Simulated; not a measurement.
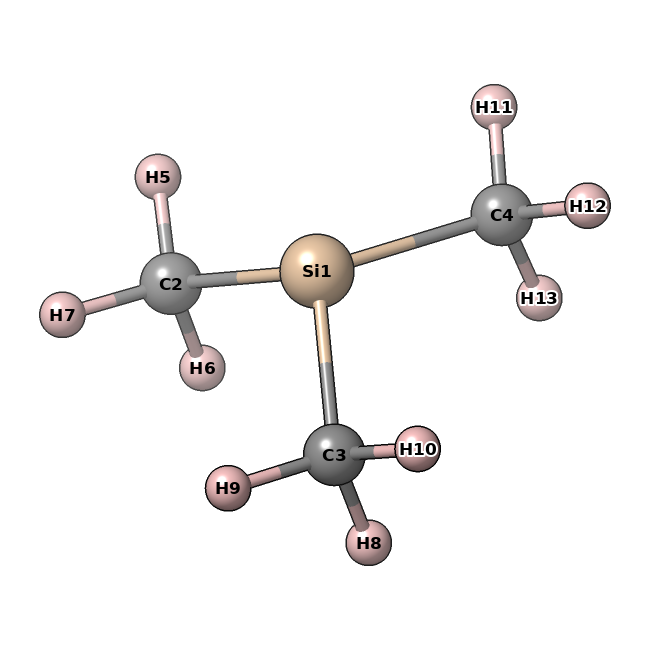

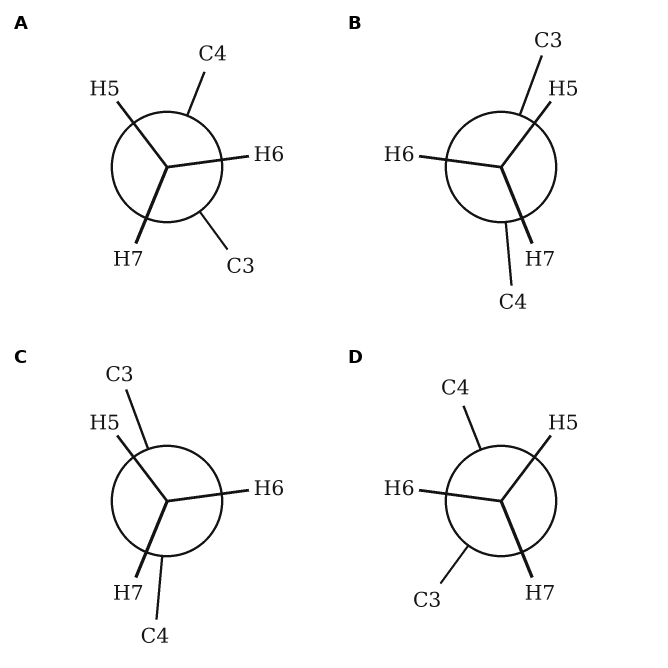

Depth is shown by fading: the farther an atom, the more it takes the colour of the background. Bonds that would overlap in a projection are set slightly apart. State: neutral, doublet. Computed geometry: PBE0-D4/def2-TZVP optimisation.

Q: Which Newman projection shows the view along C2–Si1, with C2 in front?

A: D. The torsion angle H5–C2–Si1–C3 is 179°, antiperiplanar (anti).

The PBE0-D4/def2-TZVP relaxation behind this (13 atoms in its input) took 19 s of wall time on one NVIDIA H100 GPU, with 11 threads of AMD EPYC 7R13. The host was shared with other jobs. The program was a development build.
